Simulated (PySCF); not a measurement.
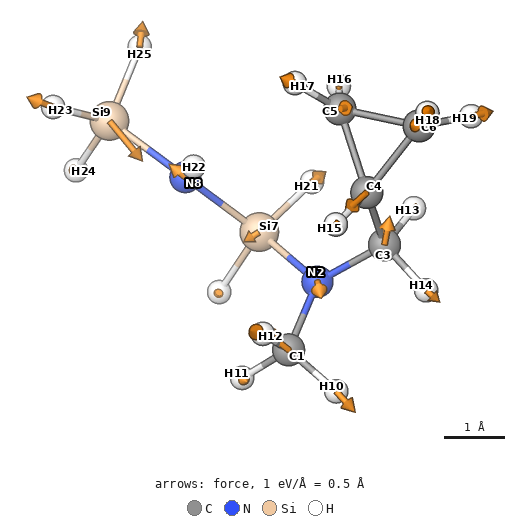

Starting geometry of C5H16N2Si2 with the computed forces as orange arrows. A ball-and-stick model, seen at a tilt.

The start comes from GFN2-xTB. Its atoms were then displaced at random by about 0.01 Å.

Theory: PBE0-D3(BJ)/def2-SVP geometry optimisation, gas phase in PySCF. 

**Is this structure relaxed? If not, where do the atoms go?**

It isn't relaxed: the largest force vector, on a C atom, is 2.21 eV/Å. The final displacements have little in common with the starting forces (cosine between the two patterns −0.01). The atom that moves furthest after the best rigid fit is an H atom (1.51 Å). Largest moves by element: H 1.51 Å, N 0.71 Å, Si 0.63 Å, C 0.46 Å. Among the contacts that change: H–Si 1.437 → 1.499 Å, H–Si 1.459 → 1.493 Å, C–H 1.075 → 1.108 Å, N–Si 1.708 → 1.736 Å. Among the angles between lasting bonds that change: N–Si–H 105.3° → 111.8°, H–Si–H 111.1° → 106.7°, N–Si–N 113.1° → 117.3°. Among other motions, torsion angles change about N–Si by about 65°, N–Si by about 35°. Over 17 geometry steps the energy falls by 7.59 kcal/mol. Cost: 8.2 min on 1 thread of Arm Neoverse V1, with other jobs on the host.
